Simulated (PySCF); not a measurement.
# C15H10BrN: excited states

Wanted: excited states for C15H10BrN (`Brc1cccc2c(-c3ccncc3)cccc12`).

Programs: PySCF 2.14.0, with routines of our own; each step states its level. All values are computed. Atoms count from 0.

## 1. The system as given

27 atoms, charge 0, multiplicity 1; geometry from: GFN2-xTB.

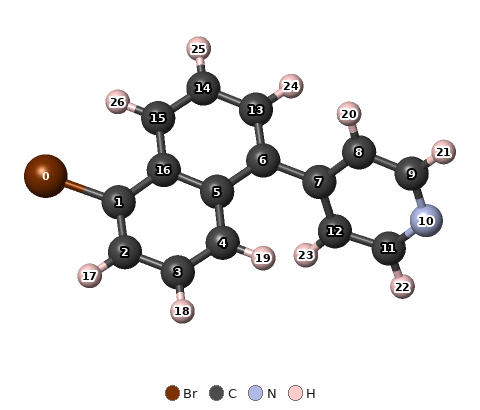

The starting geometry (bromine brown, carbon dark grey, nitrogen light blue, hydrogen pink).

## 2. Excited states: TDA LC-wPBE/6-31G

What the job is given:

```
{"job": {"kind": "states", "xc": "LC-wPBE", "basis": "6-31G", "tda": true, "soc": true, "nstates": 1, "ntriplets": 6, "nquad": 4, "scf": {"conv": 1e-11}}, "charge": 0, "multiplicity": 1}
Br    -5.013481     0.279958     0.737111
C     -3.315068     0.070041    -0.111061
C     -3.301134    -0.152968    -1.459691
C     -2.078113    -0.340570    -2.115803
C     -0.903152    -0.281237    -1.420679
C     -0.891381    -0.017460    -0.034407
C      0.317192     0.063914     0.708742
C      1.628799    -0.023423     0.042885
C      2.572264    -0.965577     0.445734
C      3.802867    -0.989309    -0.189984
N      4.139899    -0.156956    -1.160006
C      3.250358     0.746163    -1.535771
C      1.989095     0.858307    -0.974901
C      0.276151     0.247581     2.070438
C     -0.943338     0.392507     2.739734
C     -2.121010     0.350334     2.047351
C     -2.128182     0.140223     0.654828
H     -4.224839    -0.196024    -2.016263
H     -2.077061    -0.537512    -3.176938
H      0.033178    -0.449135    -1.930291
H      2.340445    -1.670198     1.230176
H      4.560576    -1.709512     0.090552
H      3.568838     1.413772    -2.326014
H      1.303183     1.623646    -1.306042
H      1.200065     0.307391     2.627427
H     -0.947289     0.547843     3.807742
H     -3.058758     0.474624     2.567293
```

Level: TDA LC-wPBE/6-31G excited states, vertical, gas phase, spin-orbit mean-field couplings.

On the command line:

```bash
$ OMP_NUM_THREADS=1 python excited_run.py task.json out
```

One launch serves the whole session: the jobs run in the order shown.

What it wrote:

```text
final grid: 245912 points
cycle   1  E = -3205.0631797122  dE =  3.978e+00  |g| = 5.201e-01  |ddm| = 5.951e+00
cycle   2  E = -3205.1160636714  dE = -5.288e-02  |g| = 4.376e-01  |ddm| = 1.871e+00
cycle   3  E = -3205.1579487559  dE = -4.189e-02  |g| = 7.752e-02  |ddm| = 7.408e-01
cycle   4  E = -3205.1599622324  dE = -2.013e-03  |g| = 3.180e-02  |ddm| = 2.066e-01
cycle   5  E = -3205.1602312282  dE = -2.690e-04  |g| = 7.217e-03  |ddm| = 5.037e-02
cycle   6  E = -3205.1602563100  dE = -2.508e-05  |g| = 3.346e-03  |ddm| = 2.104e-02
cycle   7  E = -3205.1602613982  dE = -5.088e-06  |g| = 1.467e-03  |ddm| = 7.661e-03
cycle   8  E = -3205.1602628916  dE = -1.493e-06  |g| = 4.815e-04  |ddm| = 4.868e-03
cycle   9  E = -3205.1602630590  dE = -1.674e-07  |g| = 1.828e-04  |ddm| = 1.244e-03
cycle  10  E = -3205.1602630690  dE = -1.001e-08  |g| = 5.616e-05  |ddm| = 4.937e-04
cycle  11  E = -3205.1602630722  dE = -3.219e-09  |g| = 2.606e-05  |ddm| = 2.306e-04
cycle  12  E = -3205.1602630726  dE = -3.702e-10  |g| = 9.478e-06  |ddm| = 8.209e-05
cycle  13  E = -3205.1602630726  dE = -2.910e-11  |g| = 3.401e-06  |ddm| = 2.321e-05
cycle  14  E = -3205.1602630727  dE = -2.183e-11  |g| = 1.678e-06  |ddm| = 1.027e-05
cycle  15  E = -3205.1602630726  dE =  1.273e-11  |g| = 7.950e-07  |ddm| = 4.147e-06
cycle  16  E = -3205.1602630726  dE =  3.638e-12  |g| = 4.438e-07  |ddm| = 2.762e-06
converged SCF energy = -3205.1602630726

Singlet excitations
state   eV       nm        f     d(h-e)  d(exc)  Lambda  PR(NTO)  |dmu|/D   mu/D   main configurations
  1   4.9420   250.9   0.00035   0.040   3.153   0.583   2.102    0.157    0.932   H->L+1 0.46, H-2->L 0.30, H-1->L 0.14

Triplet excitations (Tamm-Dancoff)
state   eV     d(h-e)  d(exc)  Lambda  PR(NTO)   main configurations
  1   2.9991   0.049   2.960   0.816   1.414   H->L 0.77
  2   4.1616   0.041   2.528   0.644   3.160   H-3->L+3 0.17, H->L+2 0.15, H-4->L 0.10
  3   4.1901   0.994   2.519   0.539   1.160   H-1->L+2 0.40, H-2->L+2 0.14, H-1->L 0.14
  4   4.3839   0.068   3.040   0.599   2.251   H->L+1 0.39, H-2->L 0.28, H-1->L 0.10
  5   4.4241   0.049   2.542   0.673   3.553   H->L+5 0.19, H-3->L+3 0.15
  6   4.7515   0.038   3.124   0.590   2.006   H->L+1 0.42, H-2->L 0.33, H-1->L 0.12
S1 - T1 = 1.9429 eV

Spin-orbit couplings |<S|Hso|T>| (cm-1)
             T1       T2       T3       T4       T5       T6
S0        0.953   10.786   25.323   11.405    0.889   14.721
S1        1.792    1.137    0.270    0.875    1.403    0.187
T1 sublevels (cm-1): 0.000 0.000 0.000   radiative rates (1/s): 0.000874 0.00843 0.00798
```

Wall time 3.6 min (1 thread of Intel Xeon Platinum 8488C, shared host); peak memory 0.9 GiB.

From this job:

| quantity | value |
| --- | --- |
| S1 less T1 | 1.94 eV |

## 3. Excited states: LC-wPBE/STO-3G in carbondisulfide

The job, as its differences from that of step 2:

```diff
@@ -1,2 +1,2 @@
-{"job": {"kind": "states", "xc": "LC-wPBE", "basis": "6-31G", "tda": true, "soc": true, "nstates": 1, "ntriplets": 6, "nquad": 4, "scf": {"conv": 1e-11}}, "charge": 0, "multiplicity": 1}
+{"job": {"kind": "states", "xc": "LC-wPBE", "basis": "STO-3G", "tda": true, "soc": true, "nstates": 8, "ntriplets": 6, "nquad": 4, "solvent": "carbondisulfide", "frozen_core": false, "scf": {"guess": "sap"}}, "charge": 0, "multiplicity": 1}
 Br    -5.013481     0.279958     0.737111
```

Level: LC-wPBE/STO-3G.

What it wrote:

```text
KeyError: 'carbondisulfide'
```

It took 0.02 s on 1 thread of Intel Xeon Platinum 8488C, shared host.

Diagnosis: The input was refused with the message shown. The remedy is to check the setting that the message names.

## 4. Excited states: LC-wPBE/STO-3G in carbondisulfide

The job, as its differences from that of step 3:

```diff
@@ -1,2 +1,2 @@
-{"job": {"kind": "states", "xc": "LC-wPBE", "basis": "STO-3G", "tda": true, "soc": true, "nstates": 8, "ntriplets": 6, "nquad": 4, "solvent": "carbondisulfide", "frozen_core": false, "scf": {"guess": "sap"}}, "charge": 0, "multiplicity": 1}
+{"job": {"kind": "states", "xc": "LC-wPBE", "basis": "STO-3G", "tda": true, "soc": true, "nstates": 20, "ntriplets": 6, "nquad": 4, "solvent": "carbondisulfide", "frozen_core": false}, "charge": 0, "multiplicity": 1}
 Br    -5.013481     0.279958     0.737111
```

Method: LC-wPBE/STO-3G.

What it wrote:

```text
KeyError: 'carbondisulfide'
```

Hardware: 1 thread of Intel Xeon Platinum 8488C, shared host.

Diagnosis: The input was refused with the message shown. The remedy is to check the setting that the message names.

## 5. What came out

| quantity | value |
| --- | --- |
| S1 less T1 (step 2, TDA LC-wPBE/6-31G) | 1.94 eV |
| runs | 2 failed, 0 ended on unsound input |

In words: Scalar relativity is left out for the heavy atoms. In step 2, the number of triplets below S1 is at least 6, and the largest singlet-triplet spin-orbit coupling is S0–T3, 25.32 cm⁻¹.
